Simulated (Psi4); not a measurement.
Single-point calculation, with input and output: GeF$_{2}$

GeF$_{2}$, SMILES [F][Ge][F], set up with MP2-F12/cc-pVDZ, RHF (Psi4 1.11).

The geometry comes from this level: GFN2-xTB.

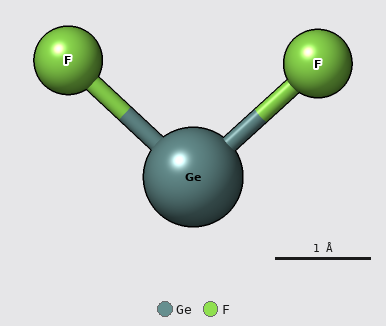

*The input geometry (ball-and-stick view, seen on its broad side). Sticks mark near contacts.*

The input (calc.py)
```python
import psi4

psi4.set_memory('1600 MB')
psi4.set_num_threads(1)
psi4.set_output_file('f2ge.out', False)

mol = psi4.geometry("""
Ge     0.00850377    -0.01496663    -1.53510012
F      2.49596916    -0.03543236     0.78450090
F     -2.50449183     0.05039900     0.75059922
units bohr
symmetry c1
""")

psi4.set_options({
    'basis': 'cc-pVDZ',
    'reference': 'rhf',
    'puream': True,
    'scf_type': 'direct',
    'num_frozen_docc': 11,
    'ints_tolerance': 0.0001,
    'maxiter': 60,
})

energy_value, wavefunction = psi4.energy("mp2-f12", molecule=mol, return_wfn=True)
print(f'mp2-f12 energy: {energy_value:.10f} Eh')
for k, v in sorted(psi4.core.scalar_variables().items()):
    print(f'{k:45s} {v:18.10f}')
```

Run on 1 thread of Intel Xeon (Granite Rapids), 64 GiB of memory available, shared host.

Launch command:
```bash
python calc.py
```

What the program printed
```
Psi4 1.11 release
```

Standard output
```
Traceback (most recent call last):
  [frames left out]
psi4.driver.p4util.exceptions.ValidationError: DF-MP2-F12 energies need DF-SCF reference.
```

Outcome

- outcome: refused by the program

The program refused the input: “psi4.driver.p4util.exceptions.ValidationError: DF-MP2-F12 energies need DF-SCF reference.”

The Psi4 run behind this (3 atoms in its input) lasted 1 s of wall time on one thread of Intel Xeon 6975P-C (Granite Rapids). The machine was shared with other jobs.
